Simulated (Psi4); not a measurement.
# C2H3P: geometry relaxation (part 1 of 3)

System: C2H3P (1-phosphapropyne).
Method: PBE/cc-pVDZ, RKS, dispersion D3(BJ) (Psi4 1.11).

The geometry comes from this level: GFN2-xTB.

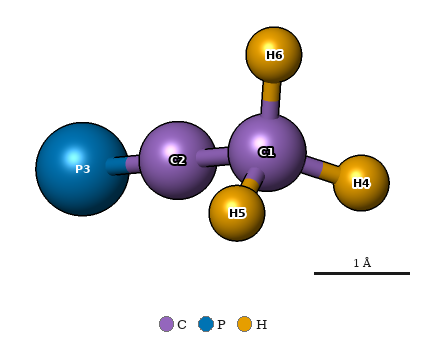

**Figure 1.** The structure as given in the input (ball-and-stick view, seen at a tilt; atoms are numbered from 1 in the order of the input). Bond lengths as drawn: C–C 1.44 Å, C–H 1.09 Å and C–P 1.55 Å.

### Input file (c2h3p.inp)
```
memory 1600 mb

molecule {
  C     -0.307070     0.378420    -0.252970
  C      0.501330    -0.611540     0.412090
  P      1.366720    -1.683000     1.126570
  H     -1.115860    -0.102770    -0.806950
  H      0.299170     0.955060    -0.954190
  H     -0.744280     1.063820     0.475440
}

set basis cc-pVDZ
set reference rks
set geom_maxiter 60

E, wfn = optimize('pbe-d3bj', return_wfn=True)
```

Machine: 1 thread of Intel Xeon @ 2.90GHz (Ice Lake), 64 GiB of memory available, shared host.

Run as:
```bash
psi4 -n 1 c2h3p.inp c2h3p.out
```

### What the program printed
```
Psi4 1.11 release

gradient() will perform analytic gradient computation.

   => Loading Basis Set <=

    Name: CC-PVDZ
    Role: ORBITAL
    Keyword: BASIS

   => PBE-D3(BJ): Empirical Dispersion <=

        s6 =       1.000000
        s8 =       0.787500
        a1 =       0.428900
        a2 =       4.440700

         ---------------------------------------------------------
                                   SCF
                              RKS Reference
                        1 Threads,   1525 MiB Core
         ---------------------------------------------------------

  ==> Geometry <==

    Molecular point group: c1
    Full point group: C1

    Geometry (in Angstrom), charge = 0, multiplicity = 1:

       Center              X                  Y                   Z               Mass
    ------------   -----------------  -----------------  -----------------  -----------------
         C           -1.050043243488     1.292173490256    -0.865202447425    12.000000000000
         C           -0.241643243488     0.302213490256    -0.200142447425    12.000000000000
         P            0.623746756512    -0.769246509744     0.514337552575    30.973761998420
         H           -1.858833243488     0.810983490256    -1.419182447425     1.007825032230
         H           -0.443803243488     1.868813490256    -1.566422447425     1.007825032230
         H           -1.487253243488     1.977573490256    -0.136792447425     1.007825032230

  Running in c1 symmetry.

  Rotational constants: A =      5.32057  B =      0.16846  C =      0.16845 [cm^-1]
  Rotational constants: A = 159506.76489  B =   5050.15569  C =   5050.11854 [MHz]
  Nuclear repulsion =   80.771875287102290

  Charge       = 0
  Multiplicity = 1
  Electrons    = 30
  Nalpha       = 15
  Nbeta        = 15

  ==> Algorithm <==

  SCF Algorithm Type is DF.
  DIIS enabled.
  MOM disabled.
  Fractional occupation disabled.
  Guess Type is SAD.
  Energy threshold   = 1.00e-08
  Density threshold  = 1.00e-08
  Integral threshold = 1.00e-12

  ==> Primary Basis <==

  Basis Set: CC-PVDZ
    Blend: CC-PVDZ
    Number of shells: 29
    Number of basis functions: 61
    Number of Cartesian functions: 64
    Spherical Harmonics?: true
    Max angular momentum: 2

  ==> DFT Potential <==

   => LibXC <=

    Version 7.1.2

   => Composite Functional: PBE-D3BJ2B <=

    PBE GGA Exchange-Correlation Functional

    Deriv               =              1
    GGA                 =           TRUE
    Meta                =          FALSE

    Exchange Hybrid     =          FALSE
    MP2 Hybrid          =          FALSE

   => Exchange Functionals <=

    1.0000     XC_GGA_X_PBE

   => Correlation Functionals <=

    1.0000     XC_GGA_C_PBE

   => LibXC Density Thresholds  <==

    XC_GGA_C_PBE:  1.00E-12
    XC_GGA_X_PBE:  1.00E-15

   => Molecular Quadrature <=

    Radial Scheme          =       TREUTLER
    Pruning Scheme         =           NONE
    Nuclear Scheme         =       TREUTLER

    Blocking Scheme        =         OCTREE
    BS radius alpha        =              1
    Pruning alpha          =              1
    Radial Points          =             75
    Spherical Points       =            302
    Total Points           =         128700
    Total Blocks           =           1013
    Max Points             =            256
    Max Functions          =             61
    Weights Tolerance      =       1.00E-15

   => Loading Basis Set <=

    Name: (CC-PVDZ AUX)
    Role: JKFIT
    Keyword: DF_BASIS_SCF

  ==> Integral Setup <==

  DFHelper Memory: AOs need 0.010 GiB; user supplied 0.897 GiB.
  SCF_SUBTYPE=INCORE selected. In-core MEM_DF algorithm will be used.
  Using in-core AOs.

  ==> MemDFJK: Density-Fitted J/K Matrices <==

    J tasked:                   Yes
    K tasked:                    No
    wK tasked:                   No
    Memory [MiB]:               918
    Algorithm:                 Core
    Schwarz Cutoff:           1E-12
    Mask sparsity (%):       0.0000
    Fitting Condition:        1E-10

   => Auxiliary Basis Set <=

  Basis Set: (CC-PVDZ AUX)
    Blend: CC-PVDZ-JKFIT
    Number of shells: 111
    Number of basis functions: 321
    Number of Cartesian functions: 367
    Spherical Harmonics?: true
    Max angular momentum: 3

  Cached 100.0% of DFT collocation blocks in 0.220 [GiB].

  Minimum eigenvalue in the overlap matrix is 3.1103753685E-03.
  Reciprocal condition number of the overlap matrix is 6.1929336291E-04.
    Using symmetric orthogonalization.

  ==> Pre-Iterations <==

  SCF Guess: Superposition of Atomic Densities via on-the-fly atomic UHF (no occupation information).

   -------------------------
    Irrep   Nso     Nmo
   -------------------------
     A         61      61
   -------------------------
    Total      61      61
   -------------------------

  ==> Iterations <==

                           Total Energy        Delta E     RMS |[F,P]|

   @DF-RKS iter SAD:  -418.65435208722511   -4.18654e+02   0.00000e+00
   @DF-RKS iter   1:  -418.49165694152583    1.62695e-01   1.62735e-02 ADIIS/DIIS
   @DF-RKS iter   2:  -416.27323485438166    2.21842e+00   2.99886e-02 ADIIS/DIIS
   @DF-RKS iter   3:  -419.03687604517910   -2.76364e+00   3.15695e-03 ADIIS/DIIS
   @DF-RKS iter   4:  -418.99851850390087    3.83575e-02   5.17476e-03 ADIIS/DIIS
   @DF-RKS iter   5:  -419.06208075598232   -6.35623e-02   3.25365e-04 ADIIS/DIIS
   @DF-RKS iter   6:  -419.06235254575262   -2.71790e-04   1.59408e-04 ADIIS/DIIS
   @DF-RKS iter   7:  -419.06239308508646   -4.05393e-05   7.09331e-05 DIIS
   @DF-RKS iter   8:  -419.06240566760414   -1.25825e-05   1.18811e-05 DIIS
   @DF-RKS iter   9:  -419.06240595778399   -2.90180e-07   3.52301e-06 DIIS
   @DF-RKS iter  10:  -419.06240598550744   -2.77234e-08   4.46549e-07 DIIS
   @DF-RKS iter  11:  -419.06240598597770   -4.70266e-10   9.13858e-09 DIIS
  Energy and wave function converged.

  ==> Post-Iterations <==

   Electrons on quadrature grid:
      Ntotal   =   29.9999987678 ; deviation = -1.232e-06

    Orbital Energies [Eh]
    ---------------------

    Doubly Occupied:

       1A    -76.300762     2A     -9.924185     3A     -9.922455
       4A     -6.291890     5A     -4.508863     6A     -4.508860
       7A     -4.507130     8A     -0.712322     9A     -0.601385
      10A     -0.437417    11A     -0.395030    12A     -0.394879
      13A     -0.301036    14A     -0.228211    15A     -0.228175

    Virtual:

      16A     -0.057831    17A     -0.057821    18A      0.045663
      19A      0.099386    20A      0.105471    21A      0.105537
      22A      0.194446    23A      0.310779    24A      0.367308
      25A      0.367339    26A      0.387221    27A      0.445407
      28A      0.445516    29A      0.449637    30A      0.449961
      31A      0.512798    32A      0.512814    33A      0.551642
      34A      0.570453    35A      0.570547    36A      0.603765
      37A      0.604007    38A      0.608917    39A      0.811029
      40A      0.908082    41A      0.982403    42A      0.983087
      43A      1.062562    44A      1.129232    45A      1.130184
      46A      1.295851    47A      1.333599    48A      1.431198
      49A      1.431561    50A      1.572459    51A      1.572570
      52A      1.604582    53A      1.847500    54A      1.847901
      55A      1.894545    56A      2.160170    57A      2.160496
      58A      2.269619    59A      2.324853    60A      2.392129
      61A      2.392618

    Final Occupation by Irrep:
              A
    DOCC [    15 ]
    NA   [    15 ]
    NB   [    15 ]

  @DF-RKS Final Energy:  -419.06240598597770

   => Energetics <=

    Nuclear Repulsion Energy =             80.7718752871022900
    One-Electron Energy =                -736.3444879068690625
    Two-Electron Energy =                 271.3964531540653411
    DFT Exchange-Correlation Energy =     -34.8825092467410300
    Empirical Dispersion Energy =          -0.0037372735352096
    VV10 Nonlocal Energy =                  0.0000000000000000
    Total Energy =                       -419.0624059859777049

Computation Completed

Properties will be evaluated at   0.000000,   0.000000,   0.000000 [a0]

Properties computed using the SCF density matrix

 Multipole Moments:

 ------------------------------------------------------------------------------------
     Multipole            Electronic (a.u.)      Nuclear  (a.u.)        Total (a.u.)
 ------------------------------------------------------------------------------------

 L = 1.  Multiply by 2.5417464519 to convert [e a0] to [Debye]
 Dipole X            :          3.7181826           -4.1267977           -0.4086151
 Dipole Y            :         -4.5745824            5.0739046            0.4993223
 Dipole Z            :          3.0643087           -3.4003797           -0.3360710
 Magnitude           :                                                    0.7274838

 ------------------------------------------------------------------------------------

	total time  =          5 seconds =       0.08 minutes

         ------------------------------------------------------------
                                   SCF GRAD
         ------------------------------------------------------------

  ==> Geometry <==

    Molecular point group: c1
    Full point group: C1

    Geometry (in Angstrom), charge = 0, multiplicity = 1:

       Center              X                  Y                   Z               Mass
    ------------   -----------------  -----------------  -----------------  -----------------
         C           -1.050043243488     1.292173490256    -0.865202447425    12.000000000000
         C           -0.241643243488     0.302213490256    -0.200142447425    12.000000000000
         P            0.623746756512    -0.769246509744     0.514337552575    30.973761998420
         H           -1.858833243488     0.810983490256    -1.419182447425     1.007825032230
         H           -0.443803243488     1.868813490256    -1.566422447425     1.007825032230
         H           -1.487253243488     1.977573490256    -0.136792447425     1.007825032230

  Nuclear repulsion =   80.771875287102290

  ==> Basis Set <==

  Basis Set: CC-PVDZ
    Blend: CC-PVDZ
    Number of shells: 29
    Number of basis functions: 61
    Number of Cartesian functions: 64
    Spherical Harmonics?: true
    Max angular momentum: 2

  ==> DFJKGrad: Density-Fitted SCF Gradients <==

    Gradient:                    1
    J tasked:                  Yes
    K tasked:                   No
    wK tasked:                  No
    Integrals threads:           1
    Memory [MiB]:             1144
    Schwarz Cutoff:          1E-12
    Fitting Condition:       1E-10

   => Auxiliary Basis Set <=

  Basis Set: (CC-PVDZ AUX)
    Blend: CC-PVDZ-JKFIT
    Number of shells: 111
    Number of basis functions: 321
    Number of Cartesian functions: 367
    Spherical Harmonics?: true
    Max angular momentum: 3

   => Molecular Quadrature <=

    Radial Scheme          =       TREUTLER
    Pruning Scheme         =           NONE
    Nuclear Scheme         =       TREUTLER

    Blocking Scheme        =         OCTREE
    BS radius alpha        =              1
    Pruning alpha          =              1
    Radial Points          =             75
    Spherical Points       =            302
    Total Points           =         128700
    Total Blocks           =           1013
    Max Points             =            256
    Max Functions          =             61
    Weights Tolerance      =       1.00E-15

  -Total Gradient:
     Atom            X                  Y                   Z
    ------   -----------------  -----------------  -----------------
       1       -0.001849203203     0.002449873100    -0.001388974502
       2        0.003797696398    -0.004345182193     0.003030567032
       3       -0.012261117366     0.014947439738    -0.010071050845
       4        0.009675193038     0.003520909892     0.006778397380
       5       -0.005232036940    -0.007706314914     0.008451457382
       6        0.005878649827    -0.008881953921    -0.006792782598

	total time  =          1 seconds =       0.02 minutes

    			-----------------------------------------

    			 OPTKING 3.0: for geometry optimizations

    			        with contributions from

    			-----------------------------------------

	                            ===> Fragment 1 <==

	 Z (Atomic Numbers)          Masses                          Geom
	       6.000000            12.000000         -1.98429415  2.44185400 -1.63499567
	       6.000000            12.000000         -0.45663955  0.57110073 -0.37821441
	      15.000000            30.973762          1.17871054 -1.45366523  0.97195711
	       1.000000             1.007825         -3.51268574  1.53253669 -2.68186615
	       1.000000             1.007825         -0.83866658  3.53154568 -2.96010942
	       1.000000             1.007825         -2.81050131  3.73707229 -0.25850026

	 - Coordinate -           - BOHR/RAD -       - ANG/DEG -
	 R(1,2)           =         2.722672           1.440776
	 R(1,4)           =         2.063680           1.092053
	 R(1,5)           =         2.062963           1.091673
	 R(1,6)           =         2.062753           1.091562
	 R(2,3)           =         2.932066           1.551582
	 L(1,2,3)         =         3.136658         179.717272
	 l(1,2,3)         =         3.141593         180.000000
	 B(2,1,4)         =         1.925117         110.301055
	 B(2,1,5)         =         1.926074         110.355919
	 B(2,1,6)         =         1.926386         110.373761
	 B(4,1,5)         =         1.894614         108.553377
	 B(4,1,6)         =         1.894992         108.575050
	 B(5,1,6)         =         1.895888         108.626372
```

Run time: the Psi4 run behind this (6 atoms in its input) took 16 s of wall time on one thread of Intel Xeon Platinum 8375C (Ice Lake). The machine was shared with other jobs, which can slow a run.
